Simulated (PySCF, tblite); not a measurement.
# SiH4O4: metal-cation adducts, part 2 of 3

tblite 0.8.0 and PySCF 2.14.0. Atoms count from 0. Earlier steps stand in the parts before.

## Step 8: Geometry optimisation at PBE0-D3(BJ)/def2-SVP

This step treats CsH₄O₄Si+, `O[Si](O)(O)O.[Cs+]`.

Job settings and geometry (Å):

```
{"job": {"xc": "PBE0", "basis": "def2-SVP", "d3": "d3bj", "grid": 1, "kind": "geom"}, "charge": 1, "multiplicity": 1}
O     -0.384994     1.410524    -1.195722
Si    -0.060441     0.086339    -0.282694
O     -0.811129    -0.025767     1.135489
O     -0.543801    -1.158115    -1.223507
O      1.574157     0.050189    -0.262040
H     -0.467596     2.254157    -0.749453
H     -0.643226     0.544321     1.880365
H     -1.364238    -1.581557    -0.963295
H      2.009036    -0.554388     0.339441
Cs     0.939342     0.084169    -3.381718
```

What it wrote:

```text
step   0  E = -612.25762746  max force = 0.016863
step   1  E = -612.26287867  max force = 0.003386
step   2  E = -612.26305088  max force = 0.001074
step   3  E = -612.26307035  max force = 0.000465
step   4  E = -612.26304690  max force = 0.000514
step   5  E = -612.26299990  max force = 0.000644
step   6  E = -612.26301590  max force = 0.000530
step   7  E = -612.26303234  max force = 0.000447
step   8  E = -612.26303592  max force = 0.000389
step   9  E = -612.26304023  max force = 0.000296
step  10  E = -612.26304491  max force = 0.000230
step  11  E = -612.26304942  max force = 0.000185
step  12  E = -612.26305319  max force = 0.000212
step  13  E = -612.26305519  max force = 0.000232
step  14  E = -612.26305527  max force = 0.000228
optimisation converged
```

Run time: 93 s. Hardware: 1 thread of Arm Neoverse V1, shared host.

Step by step: (the energy doesn't fall at every step)

```tsv
step	energy from step 0 (eV)	largest force component (eV/Å)
0	0.0000	0.8671
1	-0.1429	0.1741
2	-0.1476	0.0552
3	-0.1481	0.0239
4	-0.1475	0.0264
5	-0.1462	0.0331
6	-0.1466	0.0273
7	-0.1471	0.0230
8	-0.1472	0.0200
9	-0.1473	0.0152
10	-0.1474	0.0118
11	-0.1475	0.0095
12	-0.1476	0.0109
13	-0.1477	0.0119
14	-0.1477	0.0117
```

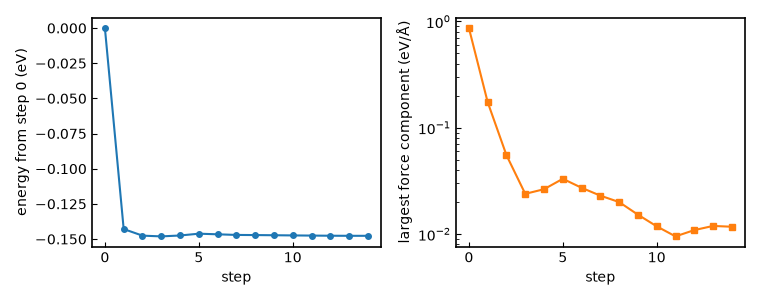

Energy and largest force along the relaxation.

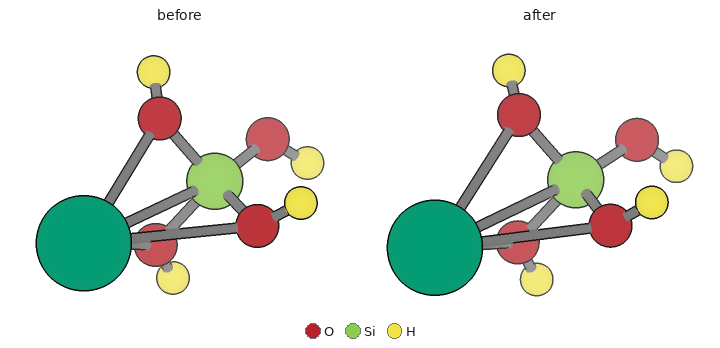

Before and after, at one scale.

Distances of close pairs at the start and the end, largest changes first:

```tsv
bond	before (Å)	after (Å)	change (Å)
O0–Cs9	2.880	3.208	+0.328
O3–Cs9	2.898	3.175	+0.277
Si1–Cs9	3.256	3.517	+0.261
O4–Cs9	3.184	3.248	+0.064
Si1–O4	1.635	1.657	+0.022
Si1–O3	1.633	1.651	+0.017
Si1–O2	1.609	1.624	+0.015
O0–Si1	1.641	1.655	+0.014
```

The next job starts from the end point, and lists it.

```tsv
at the end point	value
point group (found at 0.08 Å tolerance)	C1
rotational constants (GHz, main isotopes)	4.039, 0.633, 0.632
```

## Step 9: Single point (CsH₄O₄Si+): wB97X-D3(BJ)/def2-TZVP

Geometry: PBE0-D3(BJ)/def2-SVP.

Job settings and geometry (Å):

```
{"job": {"kind": "sp", "xc": "wB97X", "basis": "def2-TZVP", "d3": "d3bj", "grid": 2}, "charge": 1, "multiplicity": 1}
O     -0.489874     1.443003    -1.090201
Si    -0.086803     0.080971    -0.240569
O     -0.681712    -0.060349     1.263506
O     -0.644856    -1.158469    -1.177100
O      1.562776     0.023265    -0.382606
H     -0.464788     2.305075    -0.662582
H     -0.482297     0.539697     1.987462
H     -1.510160    -1.529326    -0.970602
H      2.035767    -0.625087     0.151692
Cs     1.009609     0.090281    -3.582499
```

What it wrote:

```text
coarse grid: 45888 points
cycle   1  E = -613.0398798574  dE = -2.445e+00  |g| = 1.195e+00  |ddm| = 2.909e+00
cycle   2  E = -613.0758491806  dE = -3.597e-02  |g| = 1.173e+00  |ddm| = 1.146e+00
cycle   3  E = -613.2906463003  dE = -2.148e-01  |g| = 6.150e-02  |ddm| = 5.261e-01
cycle   4  E = -613.2913455992  dE = -6.993e-04  |g| = 2.082e-02  |ddm| = 5.162e-02
cycle   5  E = -613.2914143996  dE = -6.880e-05  |g| = 1.121e-02  |ddm| = 1.746e-02
cycle   6  E = -613.2914352469  dE = -2.085e-05  |g| = 1.724e-03  |ddm| = 6.314e-03
cycle   7  E = -613.2914360653  dE = -8.184e-07  |g| = 3.387e-04  |ddm| = 2.270e-03
final grid: 93656 points
cycle   8  E = -613.2914114910  dE = -1.673e-06  |g| = 4.174e-04  |ddm| = 2.453e-03
cycle   9  E = -613.2914115100  dE = -1.899e-08  |g| = 2.503e-04  |ddm| = 4.329e-04
cycle  10  E = -613.2914115193  dE = -9.292e-09  |g| = 9.778e-05  |ddm| = 1.604e-04
converged SCF energy = -613.2914115193
```

It took 20 s on 1 thread of Arm Neoverse V1, shared host; peak memory 0.95 GiB.

## Step 10: Geometry optimisation with GFN2-xTB

This step treats H₄KO₄Si+, `O[Si](O)(O)O.[K+]`.

Job settings and geometry (Å):

```
{"job": {"kind": "relax", "xc": "GFN2-xTB", "basis": "xTB"}, "charge": 1, "multiplicity": 1}
O     -0.109200     0.912800    -1.374400
Si    -0.007100     0.010300    -0.029200
O     -0.988300     0.674900     1.107800
O     -0.347800    -1.529100    -0.479900
O      1.489200    -0.055800     0.710100
H     -0.302800     1.851400    -1.222900
H     -0.786800     0.493500     2.009500
H     -0.985000    -1.613300    -1.157400
H      2.097300    -0.718900     0.331700
K      0.144900     1.061900    -4.170700
```

What it wrote:

```text
step      E/eV     max force
  0    -545.90023    2.947
  1    -546.05015    0.777
  2    -546.07360    0.368
  3    -546.08432    0.336
  4    -546.11915    0.513
  5    -546.14326    0.637
  6    -546.16471    0.508
  7    -546.17917    0.392
  8    -546.19301    0.400
  9    -546.20628    0.433
 10    -546.21908    0.370
 11    -546.22976    0.437
 12    -546.23783    0.297
 13    -546.24622    0.340
 14    -546.25672    0.416
 15    -546.27361    0.465
 16    -546.29334    0.336
 17    -546.30306    0.452
 18    -546.29570    1.294
 19    -546.31558    0.318
 20    -546.32217    0.228
 21    -546.34652    0.508
 22    -546.36183    0.531
 23    -546.37164    0.310
 24    -546.37728    0.351
 25    -546.38209    0.398
 26    -546.39084    0.254
 27    -546.40503    0.709
 28    -546.42544    0.582
 29    -546.44274    0.488
 30    -546.45576    0.314
 31    -546.46855    0.416
 32    -546.48159    0.583
 33    -546.48007    0.942
 34    -546.50271    0.243
 35    -546.51131    0.226
 36    -546.52642    0.290
 37    -546.53189    0.293
 38    -546.55084    0.337
 39    -546.55581    0.195
 40    -546.55812    0.148
 41    -546.55982    0.185
 42    -546.56195    0.163
 43    -546.56376    0.178
 44    -546.56566    0.186
 45    -546.56849    0.287
 46    -546.57274    0.358
 47    -546.57662    0.280
 48    -546.57889    0.139
 49    -546.58042    0.107
 50    -546.58265    0.190
 51    -546.58546    0.270
 52    -546.58819    0.231
 53    -546.59008    0.138
 54    -546.59172    0.151
 55    -546.59420    0.283
 56    -546.59705    0.334
 57    -546.60154    0.344
 58    -546.60614    0.160
 59    -546.60799    0.180
 60    -546.60982    0.165
 61    -546.61233    0.296
 62    -546.61375    0.241
 63    -546.61607    0.131
 64    -546.61826    0.212
 65    -546.61945    0.107
 66    -546.62066    0.138
 67    -546.62204    0.099
 68    -546.62337    0.119
 69    -546.62542    0.188
 70    -546.62769    0.156
 71    -546.62932    0.398
 72    -546.61723    0.990
 73    -546.63147    0.114
 74    -546.63201    0.102
 75    -546.63293    0.086
 76    -546.63325    0.067
 77    -546.63390    0.064
 78    -546.63404    0.062
 79    -546.63437    0.048
 80    -546.63450    0.039
 81    -546.63461    0.028
 82    -546.63465    0.025
 83    -546.63467    0.015
 84    -546.63469    0.009
```

Step by step: (not every step is listed)

```tsv
step	energy from step 0 (eV)	largest force (eV/Å)
0	0.0000	2.9473
1	-0.1499	0.7765
2	-0.1734	0.3675
3	-0.1841	0.3361
4	-0.2189	0.5128
5	-0.2430	0.6374
6	-0.2645	0.5077
7	-0.2789	0.3915
8	-0.2928	0.3999
15	-0.3734	0.4647
22	-0.4616	0.5307
29	-0.5425	0.4880
36	-0.6262	0.2904
43	-0.6635	0.1778
50	-0.6824	0.1901
57	-0.7013	0.3441
64	-0.7180	0.2124
71	-0.7291	0.3980
78	-0.7338	0.0616
79	-0.7341	0.0483
80	-0.7343	0.0394
81	-0.7344	0.0279
82	-0.7344	0.0247
83	-0.7344	0.0152
84	-0.7345	0.0091
```

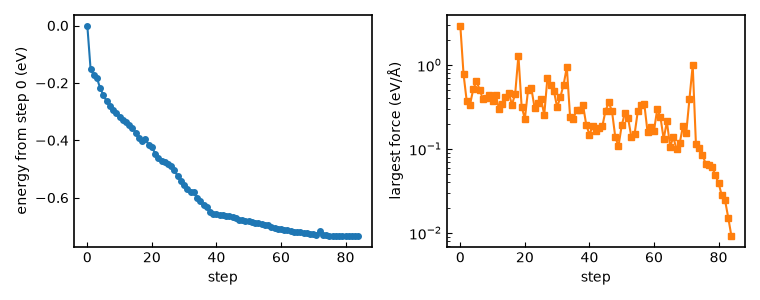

Energy and force, step by step.

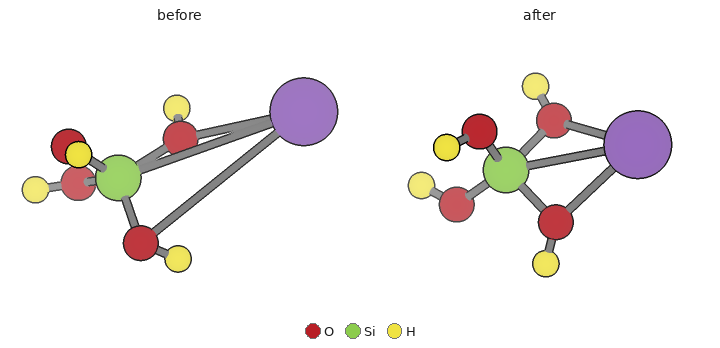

The geometry before (left) and after (right).

Distances of close pairs at the start and the end, largest changes first:

```tsv
bond	before (Å)	after (Å)	change (Å)
O3–K9	4.536	2.480	-2.057
Si1–K9	4.276	3.053	-1.223
O0–K9	2.812	2.508	-0.304
Si1–O4	1.670	1.622	-0.049
Si1–O2	1.642	1.607	-0.035
O3–H7	0.934	0.960	+0.026
O4–H8	0.976	0.954	-0.022
O0–Si1	1.623	1.644	+0.021
```

The next job starts from the end point, and lists it.

## Step 11: Infrared spectrum with GFN2-xTB

Job settings and geometry (Å):

```
{"job": {"kind": "ir", "xc": "GFN2-xTB", "basis": "xTB"}, "charge": 1, "multiplicity": 1}
O     -0.241011     1.396457    -1.228366
Si    -0.018800     0.099633    -0.242817
O     -0.935072    -0.017033     1.072319
O     -0.475280    -1.101811    -1.263783
O      1.589881     0.068652    -0.041226
H     -0.113408     2.259950    -0.831797
H     -0.850715     0.531151     1.847585
H     -1.131660    -1.698681    -0.897276
H      1.999414    -0.529001     0.579418
K      0.381138     0.078358    -3.269379
```

What it wrote:

```text
mode    cm-1     km/mol
  1      15.3      2.13
  2      82.0      3.54
  3     129.2     21.71
  4     196.4     14.47
  5     222.5     56.83
  6     240.8     26.41
  7     295.6     91.98
  8     307.8    152.78
  9     315.4     17.31
 10     333.9     34.18
 11     354.9    176.13
 12     369.5    226.68
 13     763.8    209.45
 14     775.9     26.57
 15     823.1    157.14
 16     850.8    429.25
 17     898.2     38.16
 18     910.3     28.30
 19     944.7    423.25
 20    1014.4    509.91
 21    3566.2     49.80
 22    3582.4     45.85
 23    3661.7     50.30
 24    3669.5     95.01
ZPE 145.492  H(298)-E 173.166  G(298)-E 55.235 kJ/mol  S 395.54 J/(mol K)
```

Which atoms move in the most intense modes:

```tsv
cm⁻¹	km/mol	atoms
308	152.8	H5 16 %, O4 15 %, Si1 15 %, O2 13 %
355	176.1	H5 26 %, O0 19 %, H8 17 %, H6 11 %
370	226.7	H8 58 %, H7 16 %
764	209.4	H6 73 %, O2 15 %
823	157.1	H8 49 %, O0 16 %, O4 13 %
851	429.2	O3 25 %, H8 24 %, Si1 19 %, O0 11 %
945	423.2	H5 35 %, Si1 28 %, O4 16 %
1014	509.9	Si1 43 %, O2 29 %, H7 12 %
```

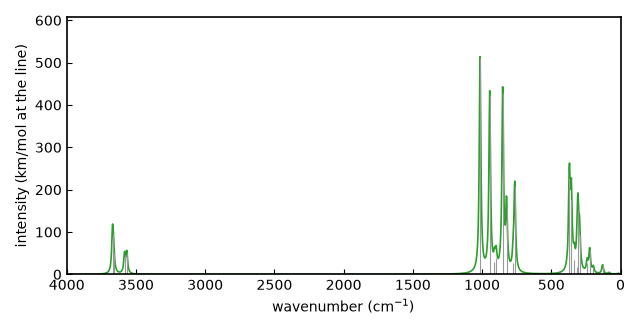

The infrared spectrum from these modes, unscaled. Lines are broadened to a width of 14 cm⁻¹ (Lorentzian).

## Step 12: Relaxing the molecule at PBE0-D3(BJ)/def2-SVP

This step treats H₄KO₄Si+, `O[Si](O)(O)O.[K+]`.

Settings changed since step 11:

```diff
@@ -1,2 +1,2 @@
-{"job": {"kind": "ir", "xc": "GFN2-xTB", "basis": "xTB"}, "charge": 1, "multiplicity": 1}
+{"job": {"xc": "PBE0", "basis": "def2-SVP", "d3": "d3bj", "grid": 1, "kind": "geom"}, "charge": 1, "multiplicity": 1}
 O     -0.241011     1.396457    -1.228366
```

What it wrote:

```text
step   0  E = -1191.77220646  max force = 0.018958
step   1  E = -1191.77674339  max force = 0.004158
step   2  E = -1191.77773214  max force = 0.001677
step   3  E = -1191.77837235  max force = 0.004128
step   4  E = -1191.77902206  max force = 0.003449
step   5  E = -1191.77961401  max force = 0.008465
step   6  E = -1191.77965203  max force = 0.005215
step   7  E = -1191.78026417  max force = 0.002080
step   8  E = -1191.78028066  max force = 0.002723
step   9  E = -1191.78048458  max force = 0.000517
step  10  E = -1191.78051965  max force = 0.000465
step  11  E = -1191.78053365  max force = 0.000349
optimisation converged
```

Wall time 74 s (1 thread of Arm Neoverse V1, shared host).

Along the way:

```tsv
step	energy from step 0 (eV)	largest force component (eV/Å)
0	0.0000	0.9749
1	-0.1235	0.2138
2	-0.1504	0.0862
3	-0.1678	0.2123
4	-0.1855	0.1774
5	-0.2016	0.4353
6	-0.2026	0.2682
7	-0.2193	0.1070
8	-0.2197	0.1400
9	-0.2253	0.0266
10	-0.2262	0.0239
11	-0.2266	0.0179
```

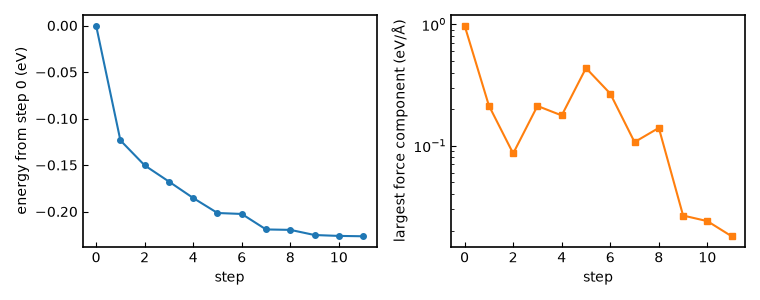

Energy and force, step by step.

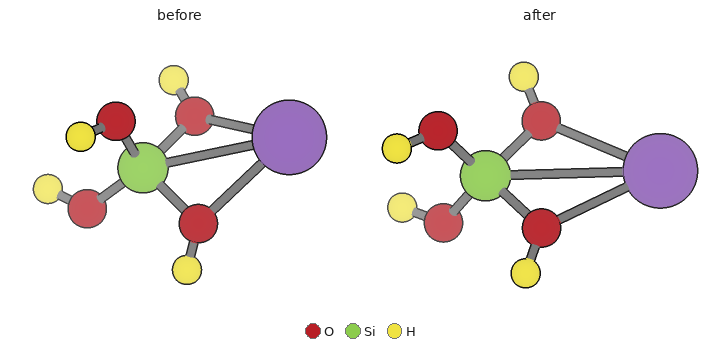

Before and after, at one scale.

Distances of close pairs at the start and the end, largest changes first:

```tsv
bond	before (Å)	after (Å)	change (Å)
Si1–K9	3.053	3.444	+0.391
O3–K9	2.480	2.654	+0.174
O0–K9	2.508	2.660	+0.152
Si1–O3	1.641	1.667	+0.026
Si1–O2	1.607	1.630	+0.023
O0–Si1	1.644	1.666	+0.023
Si1–O4	1.622	1.630	+0.009
O2–H6	0.953	0.962	+0.009
```

The final coordinates are the input of the step that follows.

```tsv
at the end point	value
rotational constants (GHz, main isotopes)	4.065, 1.145, 1.098
```

## Step 13: Single point (H₄KO₄Si+): wB97X-D3(BJ)/def2-TZVP

Geometry: PBE0-D3(BJ)/def2-SVP.

Job settings and geometry (Å):

```
{"job": {"kind": "sp", "xc": "wB97X", "basis": "def2-TZVP", "d3": "d3bj", "grid": 2}, "charge": 1, "multiplicity": 1}
O     -0.024698     1.360287    -1.325290
Si     0.051986     0.110829    -0.225322
O     -1.148046     0.021093     0.874284
O     -0.241414    -1.134048    -1.294632
O      1.551050     0.192588     0.410547
H      0.383810     2.191924    -1.057247
H     -1.127532     0.515378     1.699294
H     -0.558185    -1.960661    -0.911695
H      1.808543    -0.321751     1.181715
K     -0.488660     0.108579    -3.626329
```

What it wrote:

```text
coarse grid: 10864 points
cycle   1  E = -1192.7926145815  dE =  8.408e-01  |g| = 1.144e+00  |ddm| = 2.421e+00
cycle   2  E = -1192.8192091712  dE = -2.659e-02  |g| = 1.138e+00  |ddm| = 1.012e+00
cycle   3  E = -1193.0205116852  dE = -2.013e-01  |g| = 4.895e-02  |ddm| = 5.054e-01
cycle   4  E = -1193.0210514580  dE = -5.398e-04  |g| = 1.563e-02  |ddm| = 4.581e-02
cycle   5  E = -1193.0210968630  dE = -4.540e-05  |g| = 9.173e-03  |ddm| = 1.583e-02
cycle   6  E = -1193.0211107480  dE = -1.389e-05  |g| = 1.525e-03  |ddm| = 5.098e-03
cycle   7  E = -1193.0211113539  dE = -6.059e-07  |g| = 2.502e-04  |ddm| = 1.708e-03
final grid: 90928 points
cycle   8  E = -1193.0270920262  dE = -7.484e-05  |g| = 4.744e-03  |ddm| = 1.640e-02
cycle   9  E = -1193.0270927557  dE = -7.295e-07  |g| = 3.986e-03  |ddm| = 3.538e-03
cycle  10  E = -1193.0270950634  dE = -2.308e-06  |g| = 4.513e-04  |ddm| = 1.785e-03
cycle  11  E = -1193.0270951066  dE = -4.320e-08  |g| = 6.323e-05  |ddm| = 3.231e-04
cycle  12  E = -1193.0270951083  dE = -1.666e-09  |g| = 2.107e-05  |ddm| = 8.770e-05
converged SCF energy = -1193.0270951083
```

It took 20 s on 1 thread of Arm Neoverse V1, shared host; peak memory 0.96 GiB.

## Step 14: Single point (K+): wB97X-D3(BJ)/def2-TZVP

Geometry: atom.

Job settings and geometry (Å):

```
{"job": {"kind": "sp", "xc": "wB97X", "basis": "def2-TZVP", "d3": "d3bj", "grid": 2}, "charge": 1, "multiplicity": 1}
K      0.000000     0.000000     0.000000
```

What it wrote:

```text
coarse grid: 2416 points
cycle   1  E = -599.7482889176  dE =  9.235e-02  |g| = 3.675e-02  |ddm| = 8.353e-01
cycle   2  E = -599.7486836655  dE = -3.947e-04  |g| = 1.266e-02  |ddm| = 5.619e-02
cycle   3  E = -599.7487132163  dE = -2.955e-05  |g| = 1.050e-03  |ddm| = 1.545e-02
cycle   4  E = -599.7487137331  dE = -5.168e-07  |g| = 4.420e-05  |ddm| = 1.834e-03
final grid: 12680 points
cycle   5  E = -599.7464541840  dE = -2.445e-07  |g| = 2.895e-04  |ddm| = 1.573e-03
cycle   6  E = -599.7464541981  dE = -1.413e-08  |g| = 8.879e-05  |ddm| = 4.392e-04
cycle   7  E = -599.7464541996  dE = -1.453e-09  |g| = 9.174e-07  |ddm| = 1.038e-04
converged SCF energy = -599.7464541996
```

It took 0.15 s on 1 thread of Arm Neoverse V1, shared host.

[end of part 2 of 3]
